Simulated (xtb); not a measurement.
Run report: CH₆O₂Si₂, energy and gradient calculation

- system: CH₆O₂Si₂, SMILES O=C([SiH3])O[SiH3]
- method: GFN1-xTB (xtb 6.7.1 later snapshot)

The geometry comes from this level: GFN2-xTB.

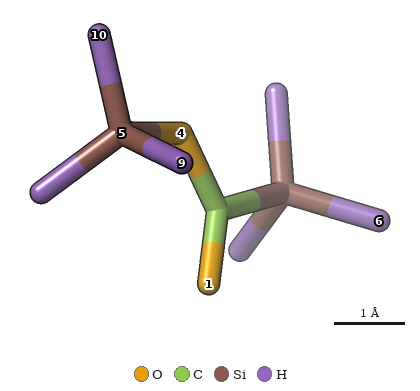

Figure 1. The structure as given in the input (stick view, seen at a tilt; atoms are numbered from 1 in the order of the input).

## Results in brief

```tsv
quantity	value
outcome	converged
electrons treated	30
total energy	−18.535156 hartree
dispersion energy	−0.003738 hartree
basis functions	44
largest force	1.596 eV/Å
HOMO	−11.82 eV
LUMO	−8.35 eV
dipole moment	2.22 D
hardware	1 thread of Arm Neoverse N1, 98 GiB of memory available, shared host
peak memory	0.073 GiB
```

## Notes

Settings chosen away from the usual ones: method = gfn1-xtb; task = gradient; x = {"accuracy": 100}. These settings are looser than, or depart from, a standard set-up, so the numbers are not reference values for this system.

## The input (geom.xyz)
```
11

O     -1.329560    -0.961530    -0.099980
C     -0.258510    -0.506520     0.216440
Si     0.924220    -1.265720     1.516750
O      0.210260     0.611230    -0.331950
Si    -0.652500     1.449850    -1.486350
H      0.210970    -1.308430     2.791940
H      1.256160    -2.619030     1.075500
H      2.104410    -0.408360     1.580200
H     -1.909010     1.899850    -0.900890
H      0.305020     2.521640    -1.719520
H     -0.861460     0.587020    -2.642130
```

## File detailed.inp
```
$chrg 0
$spin 0
$end
```

Command:
```bash
xtb geom.xyz --gfn1 --acc 100 -I detailed.inp --grad > out.txt
```

## The program's output
```
* xtb version 6.7.1
   ID    Z sym.   atoms
    1    8 O      1, 4
    2    6 C      2
    3   14 Si     3, 5
    4    1 H      6-11

           -------------------------------------------------
          |                Calculation Setup                |
           -------------------------------------------------

          program call               : xtb geom.xyz --gfn1 --acc 100 -I detailed.inp --grad
          coordinate file            : geom.xyz
          omp threads                :                     1

########################################################################
[WARNING] Please study the warnings concerning your input carefully
-1- prog_main_parseArguments: The use of '--gfn1' is discouraged, please use '--gfn 1' next time
########################################################################

           -------------------------------------------------
          |                 G F N 1 - x T B                 |
           -------------------------------------------------

      * Hamiltonian:
        H0-scaling (s, p, d)           1.850000    2.250000    2.000000
        zeta-weighting                 0.000000
      * Dispersion:
        s8                             2.400000
        a1                             0.630000
        a2                             5.000000
        s9                             0.000000
      * Repulsion:
        kExp                           1.500000
        rExp                           1.000000
      * Coulomb:
        alpha                          2.000000
        third order                    atomic
        anisotropic                    false
      * Halogen bond correction:
        rad-scale                      1.300000
        damping                        0.440000

          ...................................................
          :                      SETUP                      :
          :.................................................:
          :  # basis functions                  44          :
          :  # atomic orbitals                  42          :
          :  # shells                           24          :
          :  # electrons                        30          :
          :  # halogen bonds                     0          :
          :  max. iterations                   250          :
          :  Hamiltonian                  GFN1-xTB          :
          :  restarted?                      false          :
          :  GBSA solvation                  false          :
          :  PC potential                    false          :
          :  electronic temp.          300.0000000     K    :
          :  accuracy                  100.0000000          :
          :  -> integral cutoff          0.2000000E+02      :
          :  -> integral neglect         0.1000000E-05      :
          :  -> SCF convergence          0.1000000E-03 Eh   :
          :  -> wf. convergence          0.2000000E-02 e    :
          :  Broyden damping             0.4000000          :
          :  net charge                          0          :
          :  unpaired electrons                  0          :
          ...................................................

 iter      E             dE          RMSdq      gap      omega  full diag
   1    -18.5356857 -0.185357E+02  0.642E+00    4.00       0.0  T
   2    -18.6506245 -0.114939E+00  0.373E+00    3.37       1.0  T
   3    -18.6559736 -0.534913E-02  0.169E+00    3.58       1.0  T
   4    -18.6641385 -0.816481E-02  0.322E-01    3.44       1.0  T
   5    -18.6645291 -0.390680E-03  0.534E-02    3.48       1.0  T
   6    -18.6645534 -0.243062E-04  0.893E-03    3.47       3.4  T
   7    -18.6645537 -0.232039E-06  0.241E-03    3.47      12.5  T

   *** convergence criteria satisfied after 7 iterations ***

         #    Occupation            Energy/Eh            Energy/eV
      -------------------------------------------------------------
         1        2.0000           -0.8245524             -22.4372
       ...           ...                  ...                  ...
         9        2.0000           -0.5434162             -14.7871
        10        2.0000           -0.5230881             -14.2340
        11        2.0000           -0.4917908             -13.3823
        12        2.0000           -0.4916970             -13.3798
        13        2.0000           -0.4652946             -12.6613
        14        2.0000           -0.4645054             -12.6398
        15        2.0000           -0.4344397             -11.8217 (HOMO)
        16                         -0.3067715              -8.3477 (LUMO)
        17                         -0.2256899              -6.1413
        18                         -0.2058967              -5.6027
        19                         -0.1943912              -5.2897
        20                         -0.1893227              -5.1517
       ...                                ...                  ...
        42                          1.3776675              37.4882
      -------------------------------------------------------------
                  HL-Gap            0.1276682 Eh            3.4740 eV
             Fermi-level           -0.3706056 Eh          -10.0847 eV

 SCC (total)                   0 d,  0 h,  0 min,  0.013 sec
 SCC setup                      ...        0 min,  0.000 sec (  0.775%)
 Dispersion                     ...        0 min,  0.000 sec (  0.356%)
 classical contributions        ...        0 min,  0.000 sec (  0.078%)
 integral evaluation            ...        0 min,  0.003 sec ( 23.567%)
 iterations                     ...        0 min,  0.004 sec ( 27.221%)
 molecular gradient             ...        0 min,  0.006 sec ( 46.380%)
 printout                       ...        0 min,  0.000 sec (  1.514%)

         :::::::::::::::::::::::::::::::::::::::::::::::::::::
         ::                     SUMMARY                     ::
         :::::::::::::::::::::::::::::::::::::::::::::::::::::
         :: total energy             -18.535155500911 Eh    ::
         :: gradient norm              0.042521026879 Eh/a0 ::
         :: HOMO-LUMO gap              3.474028459048 eV    ::
         ::.................................................::
         :: SCC energy               -18.664553677398 Eh    ::
         :: -> electrostatic           0.078010729452 Eh    ::
         :: repulsion energy           0.133136283337 Eh    ::
         :: dispersion energy         -0.003738106850 Eh    ::
         :: halogen bond corr.         0.000000000000 Eh    ::
         :: add. restraining           0.000000000000 Eh    ::
         :: total charge              -0.000000000000 e     ::
         :::::::::::::::::::::::::::::::::::::::::::::::::::::

           -------------------------------------------------
          |                Property Printout                |
           -------------------------------------------------

    * Orbital Energies and Occupations

         #    Occupation            Energy/Eh            Energy/eV
      -------------------------------------------------------------
         1        2.0000           -0.8245524             -22.4372
       ...           ...                  ...                  ...
         3        2.0000           -0.7006654             -19.0661
         4        2.0000           -0.6671004             -18.1527
         5        2.0000           -0.6303190             -17.1519
         6        2.0000           -0.6290642             -17.1177
         7        2.0000           -0.6041077             -16.4386
         8        2.0000           -0.5730769             -15.5942
         9        2.0000           -0.5434162             -14.7871
        10        2.0000           -0.5230881             -14.2340
        11        2.0000           -0.4917908             -13.3823
        12        2.0000           -0.4916970             -13.3798
        13        2.0000           -0.4652946             -12.6613
        14        2.0000           -0.4645054             -12.6398
        15        2.0000           -0.4344397             -11.8217 (HOMO)
        16                         -0.3067715              -8.3477 (LUMO)
        17                         -0.2256899              -6.1413
        18                         -0.2058967              -5.6027
        19                         -0.1943912              -5.2897
        20                         -0.1893227              -5.1517
        21                         -0.1577293              -4.2920
        22                         -0.1567909              -4.2665
        23                         -0.0983339              -2.6758
        24                         -0.0831561              -2.2628
        25                         -0.0757622              -2.0616
        26                         -0.0691802              -1.8825
       ...                                ...                  ...
        42                          1.3776675              37.4882
      -------------------------------------------------------------
                  HL-Gap            0.1276682 Eh            3.4740 eV
             Fermi-level           -0.3706056 Eh          -10.0847 eV

  Mulliken/CM5 charges         n(s)   n(p)   n(d)
     1     -0.48252 -0.52287   1.722  4.760  0.000
     2      0.52138  0.62020   1.023  2.455  0.000
     3      0.28868  0.00341   1.337  1.883  0.491
     4     -0.38722 -0.42970   1.655  4.732  0.000
     5      0.39390  0.13417   1.221  1.728  0.657
     6     -0.05479  0.03099   1.055  0.000  0.000
     7     -0.05489  0.03092   1.055  0.000  0.000
     8     -0.05704  0.02998   1.057  0.000  0.000
     9     -0.05200  0.03779   1.052  0.000  0.000
    10     -0.06371  0.02708   1.064  0.000  0.000
    11     -0.05178  0.03804   1.052  0.000  0.000

Wiberg/Mayer (AO) data.
largest (>0.10) Wiberg bond orders for each atom

 ---------------------------------------------------------------------------
     #   Z sym  total        # sym  WBO       # sym  WBO       # sym  WBO
 ---------------------------------------------------------------------------
     1   8      2.065 --     2      1.693     3      0.138     4      0.122
                             5      0.101
     2   6      3.710 --     1      1.693     4      1.026     3      0.887
     3  14      3.930 --     8      0.929     7      0.927     6      0.927
                             2      0.887     1      0.138
     4   8      2.409 --     5      1.147     2      1.026     1      0.122
     5  14      4.140 --     4      1.147    10      0.941    11      0.940
                             9      0.940     1      0.101
     6   1      0.991 --     3      0.927
     7   1      0.991 --     3      0.927
     8   1      0.992 --     3      0.929
     9   1      0.993 --     5      0.940
    10   1      0.992 --     5      0.941
    11   1      0.993 --     5      0.940
 ---------------------------------------------------------------------------

Topologies differ in total number of bonds
Writing topology from bond orders to xtbtopo.mol

 dipole moment from electron density (au)
     X       Y       Z
   0.7800   0.2865   0.2692  total (Debye):    2.220

           -------------------------------------------------
          | TOTAL ENERGY              -18.535155500911 Eh   |
          | GRADIENT NORM               0.042521026879 Eh/α |
          | HOMO-LUMO GAP               3.474028459048 eV   |
           -------------------------------------------------

------------------------------------------------------------------------
------------------------------------------------------------------------
 total:
 *  cpu-time:     0 d,  0 h,  0 min,  0.022 sec
 * ratio c/w:     0.986 speedup
 SCF:
 *  cpu-time:     0 d,  0 h,  0 min,  0.013 sec
 * ratio c/w:     0.991 speedup
```

## Standard error
```
normal termination of xtb
```
